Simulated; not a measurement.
# TiWN2: what a guessed cell relaxes into, part 3 of 3

Where does this trial cell of TiWN2 go when cell and atoms are let free?

DFT PBE, scalar-relativistic, plane waves, PAW.

## Step 4: Full relaxation

The end of the coarse run is made exact in the group found at a tolerance of 0.06 Å and reduced to its primitive cell. The moments had died out, so spin is switched off.

Input file input.yaml:

```yaml
crystal:
  lattice:
    - [3.0697181002, 0.0, 0.0]
    - [0.0, 3.0697181002, 0.0]
    - [0.0, 0.0, 4.2151611777]
  atoms:
    - { symbol: Ti, position: [0.5, 0.5, 0.5] }
    - { symbol: W, position: [0.0, 0.0, 0.0] }
    - { symbol: "N", position: [0.0, 0.0, 0.5] }
    - { symbol: "N", position: [0.5, 0.5, 0.0] }
basis:
  ecutwfc: 420
kpoints:
  mp_grid: { grid: [16, 16, 12] }
hamiltonian:
  xc: pbe
scf:
  occupations: { method: gaussian, width: 0.1 }
output:
  forces: true
  stress: true
  eigenvalues: true
  write_density: true
  write_potential: true
  elf: true
  volumetric_format: npy
relax:
  adjacent_minimum: "off"
  f_tol: 0.01
  max_steps: 80
  cell: { stress_tol: 0.05 }
```

Launch:

```sh
$ dft run input.yaml --threads 1 --pin off --max-ram 2560MiB --backend cpu --events-out ev --progress --plain --runs-dir out
```

The log of the run:

```text
Warning: RAYON_NUM_THREADS=1 ignored (pool sized by the plan → 1); use --threads N
Engine: dft, x86_64-unknown-linux-gnu
Pseudopotentials: kind: paw
Pseudopotential: Ti, paw, valence charge 12, recommended cutoff 420 eV (normal), Ti.paw
Pseudopotential: W, paw, valence charge 14, recommended cutoff 420 eV (normal), W.paw
Pseudopotential: N, paw, valence charge 5, recommended cutoff 420 eV (normal), N.paw
Functional definition: PBE
  parameter kappa = 0.804
  parameter beta = 0.06672455060314922
  exchange = pbe_x(kappa = kappa, mu = beta*pi^2/3)
  correlation = pbe_c(beta = beta)
Crystal: 4 atoms, lattice volume = 39.720 Å³
Basis set: ecut = 420 eV, 775 PW (Γ), exchange–correlation on 48×48×60 points (8 copies of the dense FFT grid, shifted against one another)
Bands: 22, of which v1, the nominal top of the filled ones, is band 18 counted from 1 (17 counted from 0)
Symmetry: 16 space group operations
Space group: P4/mmm (ITA 123), of the structure as read, at distance tolerance 3.4e-5 Å
k-points: 315 of 3072
Non-local potential: Ti, projectors of the file, l = 0: 3, l = 1: 2, l = 2: 3, l = 3: 1
Non-local potential: W, projectors of the file, l = 0: 3, l = 1: 2, l = 2: 2, l = 3: 1
Non-local potential: N, projectors of the file, l = 0: 2, l = 1: 2, l = 2: 1
PAW form: soft (Blöchl's): semilocal exchange-correlation on the pseudo side does not see the compensation charge
PAW one-centre angular grid: Ti, 590 points (default); XC on 64 Gauss nodes
PAW one-centre angular grid: W, 590 points (default); XC on 64 Gauss nodes
PAW one-centre angular grid: N, 110 points (default); XC on 64 Gauss nodes
Initial density: superposition of atomic densities (neutral atoms: chi_scale 0, normalization atom), corrected by the library's trained network
Initial wavefunctions: pseudopotential atomic-orbital guess
Functional: x = pbe(κ = 0.804, μ = 0.2195149727645171), c = pbe(β = 0.06672455060314922)
SCF iter   1: F=—  HF=-13655.545270 eV  |F-HF|=—  |Δ(HF+E_count)|=         —  Δρ=1.06e-2  dr2=8.05e-2  ethr=1.77e-3  ⟨swp⟩=5.1  Hψ=65229  notcnv=0
automatic band count: the SCF goes on with 26 bands, as 22 were too few: the levels above may hold too much charge
preconditioner: auto → Kerker (q_TF=auto, 2.684 Å⁻¹)  [metal: Δε(μ)=0.009 eV  Ē_g=9.955 eV  σ=0.100 eV  W_gap=0.05  n_scr=14 (ndim 8)  ℏωp=26.3 eV  f_vac=0.000  D(μ)=1.92/eV (n_scr^D=18)]
SCF iter   2: F=—  HF=-13655.541066 eV  |F-HF|=—  |Δ(HF+E_count)|=   4.20e-3  Δρ=5.96e-3  dr2=2.96e-2  ethr=2.24e-4  ⟨swp⟩=1.0  Hψ=10710  notcnv=0
SCF iter   3: F=—  HF=-13655.538322 eV  |F-HF|=—  |Δ(HF+E_count)|=   2.74e-3  Δρ=7.78e-4  dr2=4.42e-4  ethr=8.22e-5  ⟨swp⟩=1.1  Hψ=7595  notcnv=0
SCF iter   4: F=—  HF=-13655.538219 eV  |F-HF|=—  |Δ(HF+E_count)|=   1.02e-4  Δρ=2.00e-4  dr2=1.57e-5  ethr=1.23e-6  ⟨swp⟩=1.8  Hψ=8055  notcnv=0
SCF iter   5: F=—  HF=-13655.538214 eV  |F-HF|=—  |Δ(HF+E_count)|=   5.27e-6  Δρ=4.42e-5  dr2=1.01e-6  ethr=4.37e-8  ⟨swp⟩=2.1  Hψ=11218  notcnv=0
SCF iter   6: F=-13655.538214 eV  HF=-13655.538214 eV  |F-HF|=2.51e-8  |Δ(HF+E_count)|=   1.27e-7  Δρ=1.16e-5  dr2=5.20e-8  ethr=2.78e-10  ⟨swp⟩=12.0  Hψ=52500  notcnv=0
SCF 1 converged in 6 iterations: F = -13655.538214 eV  dr2 = 5.20e-8
relax step   1: F+E_penalty+E_count = -13655.53821384 eV  Δ(F+E_penalty+E_count) = +0.000e0 eV  max|allowed force component| = 2.834e-28 eV/Å  Δτ_max = 0.0000 Å  P = -0.131 GPa  Ω = 39.720 Å³  (6 SCF iters, dr2 threshold 1.00e-7 eV, accepted)
Crystal: 4 atoms, lattice volume = 39.631 Å³
Bands: 26, of which v1, the nominal top of the filled ones, is band 18 counted from 1 (17 counted from 0)
Initial density: handed on by an earlier stage of this run
Initial wavefunctions: those handed on with the density
iter 1 solved again at ethr=1.05e-5 eV; its pass at ethr=3.10e-3 eV (dr2=3.79e-3 eV) is discarded
SCF iter   1: F=—  HF=-13655.558858 eV  |F-HF|=—  |Δ(HF+E_count)|=         —  Δρ=3.73e-3  dr2=3.74e-3  ethr=1.05e-5  ⟨swp⟩=1.4  Hψ=37893  notcnv=0
preconditioner: auto → Kerker (q_TF=auto, 2.685 Å⁻¹)  [metal: Δε(μ)=0.008 eV  Ē_g=10.006 eV  σ=0.100 eV  W_gap=0.05  n_scr=14 (ndim 8)  ℏωp=26.4 eV  f_vac=0.000  D(μ)=2.12/eV (n_scr^D=20)]
SCF iter   2: F=—  HF=-13655.558030 eV  |F-HF|=—  |Δ(HF+E_count)|=   8.28e-4  Δρ=2.04e-3  dr2=1.28e-3  ethr=1.04e-5  ⟨swp⟩=1.0  Hψ=8190  notcnv=0
SCF iter   3: F=—  HF=-13655.557575 eV  |F-HF|=—  |Δ(HF+E_count)|=   4.55e-4  Δρ=2.87e-4  dr2=3.32e-5  ethr=3.57e-6  ⟨swp⟩=2.4  Hψ=10666  notcnv=0
SCF iter   4: F=—  HF=-13655.557549 eV  |F-HF|=—  |Δ(HF+E_count)|=   2.64e-5  Δρ=7.01e-5  dr2=2.17e-6  ethr=9.22e-8  ⟨swp⟩=2.3  Hψ=12049  notcnv=0
iter 5 did not close the SCF: its close was put off for the readings that it lacked (scf_convergence_deferred on its scf_iter line)
SCF iter   5: F=-13655.557548 eV  HF=-13655.557548 eV  |F-HF|=5.81e-8  |Δ(HF+E_count)|=   3.65e-7  Δρ=1.41e-5  dr2=9.63e-8  ethr=6.02e-9  ⟨swp⟩=2.0  Hψ=11383  notcnv=0
SCF iter   6: F=-13655.557548 eV  HF=-13655.557548 eV  |F-HF|=1.46e-9  |Δ(HF+E_count)|=   1.10e-8  Δρ=2.51e-6  dr2=2.49e-9  ethr=2.67e-10  ⟨swp⟩=6.0  Hψ=43192  notcnv=0
SCF 2 converged in 6 iterations: F = -13655.557548 eV  dr2 = 2.49e-9
relax step   2: F+E_penalty+E_count = -13655.55754823 eV  Δ(F+E_penalty+E_count) = -1.933e-2 eV  max|allowed force component| = 2.736e-30 eV/Å  Δτ_max = 0.0000 Å  P = +0.197 GPa  Ω = 39.631 Å³  energy of the carried Pulay correction = +2.629e-4 eV  (6 SCF iters, dr2 threshold 4.00e-7 eV, accepted)
Crystal: 4 atoms, lattice volume = 39.650 Å³
iter 1 solved again at ethr=6.19e-6 eV; its pass at ethr=3.10e-3 eV (dr2=2.23e-3 eV) is discarded
SCF iter   1: F=—  HF=-13655.563181 eV  |F-HF|=—  |Δ(HF+E_count)|=         —  Δρ=2.98e-3  dr2=2.41e-3  ethr=6.19e-6  ⟨swp⟩=1.8  Hψ=38820  notcnv=0
preconditioner: auto → Kerker (q_TF=auto, 2.685 Å⁻¹)  [metal: Δε(μ)=0.009 eV  Ē_g=9.994 eV  σ=0.100 eV  W_gap=0.05  n_scr=14 (ndim 8)  ℏωp=26.4 eV  f_vac=0.000  D(μ)=2.15/eV (n_scr^D=20)]
SCF iter   2: F=—  HF=-13655.562678 eV  |F-HF|=—  |Δ(HF+E_count)|=   5.03e-4  Δρ=1.61e-3  dr2=7.93e-4  ethr=6.19e-6  ⟨swp⟩=1.0  Hψ=8190  notcnv=0
SCF iter   3: F=—  HF=-13655.562408 eV  |F-HF|=—  |Δ(HF+E_count)|=   2.70e-4  Δρ=2.21e-4  dr2=1.89e-5  ethr=2.20e-6  ⟨swp⟩=2.1  Hψ=11125  notcnv=0
SCF iter   4: F=—  HF=-13655.562371 eV  |F-HF|=—  |Δ(HF+E_count)|=   3.70e-5  Δρ=6.10e-5  dr2=1.38e-6  ethr=5.25e-8  ⟨swp⟩=2.3  Hψ=11793  notcnv=0
iter 5 did not close the SCF: its close was put off for the readings that it lacked (scf_convergence_deferred on its scf_iter line)
SCF iter   5: F=-13655.562371 eV  HF=-13655.562371 eV  |F-HF|=4.23e-8  |Δ(HF+E_count)|=   1.75e-7  Δρ=1.10e-5  dr2=6.93e-8  ethr=3.82e-9  ⟨swp⟩=1.0  Hψ=8267  notcnv=0
SCF iter   6: F=-13655.562371 eV  HF=-13655.562371 eV  |F-HF|=4.07e-9  |Δ(HF+E_count)|=   1.11e-8  Δρ=2.70e-6  dr2=5.13e-9  ethr=1.92e-10  ⟨swp⟩=5.7  Hψ=43082  notcnv=0
SCF 3 converged in 6 iterations: F = -13655.562371 eV  dr2 = 5.13e-9
relax step   3: F+E_penalty+E_count = -13655.56237075 eV  Δ(F+E_penalty+E_count) = -4.823e-3 eV  max|allowed force component| = 5.916e-30 eV/Å  Δτ_max = 0.0000 Å  P = -0.084 GPa  Ω = 39.650 Å³  energy of the carried Pulay correction = +1.879e-4 eV  (6 SCF iters, dr2 threshold 4.00e-7 eV, accepted)
[... 12 lines left out ...]
relax step   4: F+E_penalty+E_count = -13655.56251665 eV  Δ(F+E_penalty+E_count) = -1.459e-4 eV  max|allowed force component| = 1.913e-29 eV/Å  Δτ_max = 0.0000 Å  P = +0.117 GPa  Ω = 39.625 Å³  energy of the carried Pulay correction = +2.656e-4 eV  (6 SCF iters, dr2 threshold 2.86e-7 eV, accepted)
[... 12 lines left out ...]
relax step   5: F+E_penalty+E_count = -13655.56247670 eV  Δ(F+E_penalty+E_count) = +3.995e-5 eV  max|allowed force component| = 4.388e-30 eV/Å  Δτ_max = 0.0000 Å  P = -0.000 GPa  Ω = 39.639 Å³  energy of the carried Pulay correction = +2.204e-4 eV  (6 SCF iters, accepted)
[... 10 lines left out ...]
relax step   6: F+E_penalty+E_count = -13655.56255968 eV  Δ(F+E_penalty+E_count) = -8.298e-5 eV  max|allowed force component| = 2.514e-30 eV/Å  Δτ_max = 0.0000 Å  P = +0.002 GPa  Ω = 39.639 Å³  stress off target by 9.03e-2 GPa  SCF on the basis re-selected at this cell (its energy is not comparable with the rows above)  (6 SCF iters)
[... 13 lines left out ...]
relax step   7: F+E_penalty+E_count = -13655.56256191 eV  Δ(F+E_penalty+E_count) = -2.230e-6 eV  max|allowed force component| = 3.944e-30 eV/Å  Δτ_max = 0.0000 Å  P = -0.000 GPa  Ω = 39.640 Å³  energy of the carried Pulay correction = -8.112e-7 eV  (6 SCF iters, accepted)
iter 1 solved again at ethr=2.06e-8 eV; its pass at ethr=3.10e-3 eV (dr2=7.41e-6 eV) is discarded
SCF iter   1: F=—  HF=-13655.562594 eV  |F-HF|=—  |Δ(HF+E_count)|=         —  Δρ=1.18e-5  dr2=2.82e-8  ethr=2.06e-8  ⟨swp⟩=3.4  Hψ=53546  notcnv=0
SCF iter   2: F=—  HF=-13655.562558 eV  |F-HF|=—  |Δ(HF+E_count)|=   3.61e-5  Δρ=5.23e-6  dr2=5.34e-9  ethr=7.83e-11  ⟨swp⟩=3.0  Hψ=15196  notcnv=0
SCF iter   3: F=—  HF=-13655.562558 eV  |F-HF|=—  |Δ(HF+E_count)|=  9.93e-10  Δρ=3.62e-6  dr2=2.58e-9  ethr=1.48e-11  ⟨swp⟩=1.0  Hψ=8190  notcnv=0
SCF iter   4: F=—  HF=-13655.562558 eV  |F-HF|=—  |Δ(HF+E_count)|=  7.42e-10  Δρ=1.85e-6  dr2=7.14e-10  ethr=7.17e-12  ⟨swp⟩=1.0  Hψ=8191  notcnv=0
SCF iter   5: F=—  HF=-13655.562558 eV  |F-HF|=—  |Δ(HF+E_count)|=  1.53e-10  Δρ=1.28e-6  dr2=3.53e-10  ethr=1.98e-12  ⟨swp⟩=1.0  Hψ=8190  notcnv=0
SCF iter   6: F=—  HF=-13655.562558 eV  |F-HF|=—  |Δ(HF+E_count)|=  4.00e-11  Δρ=1.06e-6  dr2=2.42e-10  ethr=1.00e-12  ⟨swp⟩=1.0  Hψ=8190  notcnv=0
SCF iter   7: F=-13655.562558 eV  HF=-13655.562558 eV  |F-HF|=1.27e-11  |Δ(HF+E_count)|=  8.55e-11  Δρ=3.65e-7  dr2=3.04e-11  ethr=1.00e-12  ⟨swp⟩=4.8  Hψ=33058  notcnv=0
SCF 8 converged in 7 iterations: F = -13655.562558 eV  dr2 = 3.04e-11
relax step   8: F+E_penalty+E_count = -13655.56255799 eV  Δ(F+E_penalty+E_count) = +3.915e-6 eV  max|allowed force component| = 3.895e-30 eV/Å  Δτ_max = 0.0000 Å  P = -0.000 GPa  Ω = 39.640 Å³  stress off target by 2.81e-3 GPa  SCF on the basis re-selected at this cell (its energy is not comparable with the rows above)  (7 SCF iters)
basis re-selected at this cell: Δ(F+E_penalty+E_count) = +3.915e-6 eV, ΔP = -0.000 GPa vs the last step (what re-selecting the basis moved, of the pressure what is left beyond the Pulay correction that the steps carried, after the strain that the cell walked since its last selection, with what the two solves' SCF thresholds leave and, on support functions, any second-order correction that the steps lacked; it is no measure of the basis error at this ecutwfc). This SCF's stress stands 2.81e-3 GPa from its target on what of the cell is left free (relax.cell.stress_tol is 5.00e-2 GPa) and its largest allowed force component is 3.90e-30 eV/Å (relax.f_tol is 1.00e-2 eV/Å): within both
SCF converged after 7 iterations
Free energy (F): -13655.562558 eV
Harris-Foulkes:  -13655.562558 eV  (|F-HF|=1.27e-11)
Internal energy: -13655.551758 eV  (E = F + TS)
E sigma→0 (E₀):  -13655.557158 eV
Entropy (-TS):   -0.010800 eV (-2.700 meV/atom)
Fermi energy:    20.147260 eV
--- Per-component energies (eV) ---
  E_band       = -136.983437
  E_kinetic    = 991.548234
  E_local      = -1483.672046  (includes V_loc(G=0)·N_el)
  E_nonlocal   = 98.051080
  E_hartree    = 554.125149
  E_xc         = -487.334881
  E_vxc        = -517.440546  (∫ρ·V_xc dr)
  E_paw        = -9864.403843  (= ΣΔE_a)
  E_vpaw       = -333.720664  (= ΣTr[D̂ρ^β])
  E_aug_tail   = 0.000238  (compensation charges beyond the density's cutoff)
  E_ewald      = -3463.865689
  E_smearing   = -0.010800  (= −TS)
  E_closure    = 0.000000  (closes the sum)
  Σ components = -13655.562558   (vs F -13655.562558, Δ=0.00e0)
--- Forces (eV/Å), atoms counted from 1 ---
  atom   1  Ti     0.00000000     0.00000000     0.00000000
  atom   2  W      0.00000000     0.00000000     0.00000000
  atom   3  N     -0.00000000     0.00000000     0.00000000
  atom   4  N      0.00000000     0.00000000     0.00000000
  max |Σ_I F_I| component: 9.66e-30 eV/Å
--- Stress (GPa, compression-positive) ---
        0.000859      -0.000000      -0.000000
       -0.000000       0.000859       0.000000
       -0.000000       0.000000      -0.002808
  P = ⅓ Tr σ = -0.0004 GPa (-0.004 kbar)
--- Band table (eV; the first three rows and the last of 315) ---
  k-point 0: bands = ["-55.4222", "-37.7665", "-19.7199", "-19.5942", "-19.5942", "-14.1415", "-13.9271", "-13.9271", "1.6495", "3.2835", "13.5517", "14.8825", "15.7766", "15.7766", "17.0033", "17.1144", "17.1144", "18.2061", "18.2061", "18.7830", "19.6987", "19.9475", "21.4275", "22.3284", "22.3284", "23.1420"]
  k-point 1: bands = ["-55.4222", "-37.7665", "-19.7202", "-19.5940", "-19.5940", "-14.1446", "-13.9273", "-13.9273", "1.6923", "3.3078", "13.4427", "14.9064", "15.7613", "15.7613", "16.5317", "16.9097", "16.9097", "18.4790", "18.4790", "18.7284", "19.7166", "20.3422", "21.4034", "22.3307", "22.3307", "23.2647"]
  k-point 2: bands = ["-55.4222", "-37.7666", "-19.7208", "-19.5937", "-19.5937", "-14.1531", "-13.9278", "-13.9278", "1.8124", "3.3747", "13.1543", "14.9748", "15.5979", "15.7204", "15.7204", "16.5551", "16.5551", "18.5781", "19.0329", "19.0329", "19.7682", "21.0225", "21.3349", "22.3238", "22.3238", "23.4736"]
  k-point 314: bands = ["-55.3895", "-37.7115", "-19.9126", "-19.9126", "-19.6528", "-14.1699", "-14.1699", "-14.1244", "3.1214", "4.3910", "12.8087", "13.4152", "13.4152", "13.6971", "13.6971", "13.8436", "20.0102", "20.0102", "20.4261", "20.4261", "22.2599", "22.4624", "22.8209", "23.4780", "23.5030", "23.9475"]
--- Relaxed structure (6 steps of the walk, 6 accepted, 2 SCFs on fresh bases) ---
  F+E_penalty+E_count = -13655.56255799 eV   max|allowed force component| = 3.895e-30 eV/Å   (the final SCF, on the basis selected at the relaxed cell)
  cell:  # Å, volume = 39.6397 Å³
    - [3.0423704955181097, -1.429516603507561e-33, -1.767402358548378e-32]
    - [-1.429516603507561e-33, 3.0423704955181097, -2.813007104250674e-33]
    - [-2.4268957543876092e-32, -3.8626603327710145e-33, 4.2825889468768]
  atoms:
    - { symbol: Ti, position: [0.5, 0.5, 0.5000000000000001] }
    - { symbol: W, position: [-7.829683633384637e-34, 3.2319489924152044e-36, 5.271098971615262e-82] }
    - { symbol: N, position: [9.803125473717788e-34, -3.8140061569260043e-36, 0.5000000000000001] }
    - { symbol: N, position: [0.5, 0.5, 0.0] }
```

It took 72 s on 1 thread of Intel Xeon 6975P-C (Granite Rapids), shared host; peak memory 0.58 GiB.

Relaxation path:

| step | E - E(step 1) (eV/cell) | largest force component (eV/Å) | pressure (GPa) | volume (Å³) |
| --- | --- | --- | --- | --- |
| 1 | 0.0000 | 0.0000 | -0.13 | 39.72 |
| 2 | -0.0193 | 0.0000 | 0.20 | 39.63 |
| 3 | -0.0242 | 0.0000 | -0.08 | 39.65 |
| 4 | -0.0243 | 0.0000 | 0.12 | 39.63 |
| 5 | -0.0243 | 0.0000 | 0.00 | 39.64 |
| 6 | -0.0243 | 0.0000 | 0.00 | 39.64 |
| 7 | -0.0243 | 0.0000 | 0.00 | 39.64 |
| 8 | -0.0243 | 0.0000 | 0.00 | 39.64 |

Step 1 is the start. Steps 6, 8 each repeat the geometry before them on a plane-wave basis chosen anew, so the energy can jump there without any move.

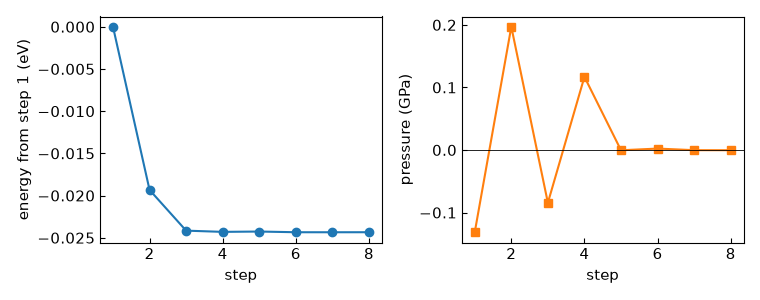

Energy and pressure along the relaxation.

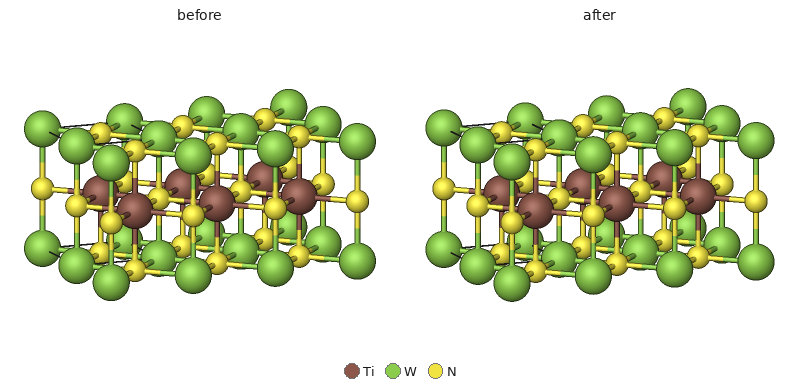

Before and after, at one scale. The change is too small to see at this scale.

|  | before | after | change |
| --- | --- | --- | --- |
| a (Å) | 3.070 | 3.042 | -0.9 % |
| b (Å) | 3.070 | 3.042 | -0.9 % |
| c (Å) | 4.215 | 4.283 | +1.6 % |
| volume (Å³/atom) | 9.93 | 9.91 | -0.2 % |
| shortest distance (Å) | 2.108 | 2.141 | +1.6 % |
| space group (0.01 Å) | P4/mmm | P4/mmm | same |

Forces and stress were held to the start's 16 operations: a distortion of lower symmetry was not tested.

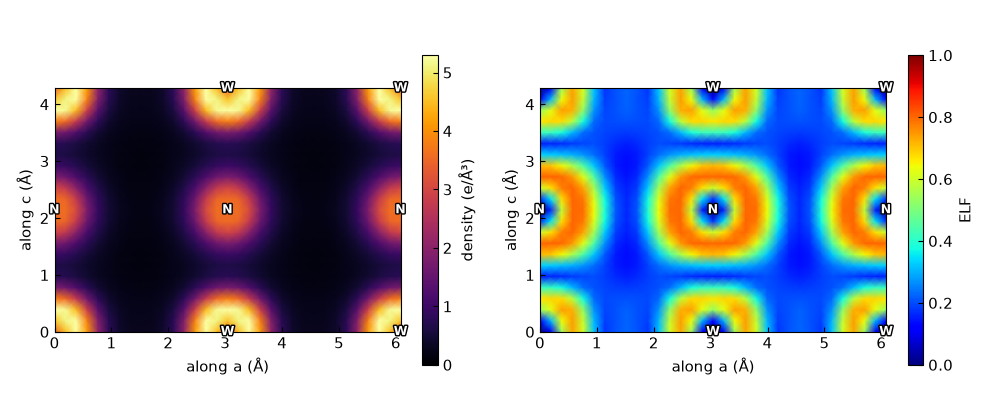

Density (left) and ELF (right) in a lattice plane of the grid's cell (edges 3.04 and 4.28 Å, at 0.000 of the third edge), which holds W and N. Only atoms in the plane are labelled. Both are smooth fields of the valence electrons: close to the nuclei they are not physical.

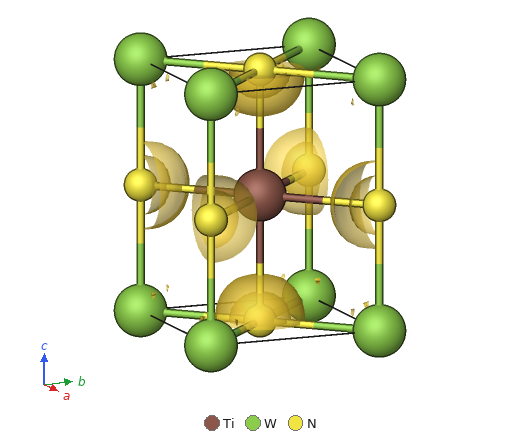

Surface of ELF = 0.75, drawn in one cell.

The highest ELF values outside the cores: 0.81 in the shell around N, 0.6 Å from N.

## Step 5: What came out

This closing draws on all 3 parts. Changes of volume or cell count from the first structure of part 1.

| quantity | value |
| --- | --- |
| symmetry at the end (tolerance 0.05 Å) | space group P4/mmm (No. 123) |
| conventional cell | a = 3.042 Å, b = 3.042 Å, c = 4.283 Å, α = 90.00°, β = 90.00°, γ = 90.00° |
| volume | 9.91 Å³/atom |
| energy over the elements (uncorrected; H, N, O, F and Cl as molecules) | -0.76 eV/atom |
| gap on the mesh | none (metal) |

The space group P4/mmm (No. 123) is kept, and the volume per atom shrinks by 24.0 % from the first guess. It lies below the elements, which doesn't yet make it stable: competing phases were not computed in this session. No finished test with a distortion of lower symmetry is shown, so the end may be a saddle point. Spin-orbit coupling is left out for W. Other magnetic orders were not searched.
